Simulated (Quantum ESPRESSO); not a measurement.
# AlN: electron bands

A single layer of AlN with a hexagonal cell, flat; a = 3.127 Å in the plane. The bands below were calculated in Quantum ESPRESSO with the PBE functional (a plane-wave cutoff of 980 eV). Dots are the computed points. Zero is the top of the valence band.

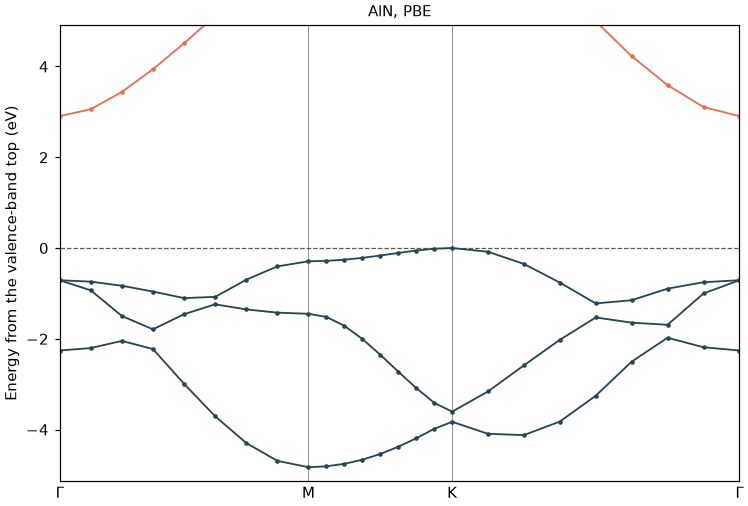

Along this path the valence-band top lies at K and the conduction-band bottom at Γ. That makes an indirect gap of 2.91 eV. Vertical transitions start at 3.62 eV, at Γ. The top valence bands (3 of them) reach down to −4.8 eV. Gaps from PBE tend to fall short of measured ones, often by a third or more.

| point | highest filled (eV) | lowest empty (eV) | difference (eV) |
| --- | --- | --- | --- |
| Γ | −0.71 | 2.91 | 3.62 |
| M | −0.29 | 5.31 | 5.60 |
| K | 0.00 | 6.01 | 6.01 |

Some of these levels lie outside the frame of the plot.

Measured cost of this study's runs, whether or not they are used above (Quantum ESPRESSO's pw.x, PBE, AlN, 2 atoms, cutoff 72 Ry), all on 4 MPI ranks of Arm Neoverse V1, shared host:

| run | k-mesh | wall time |
| --- | --- | --- |
| SCF | 12×12×1 | 8.1 s |
| bands at fixed density | – | 4.6 s |

Each time is that of one step. Some steps read the files of earlier runs, which need not all be listed here.

[This study's Quantum ESPRESSO runs used version 7.5.]
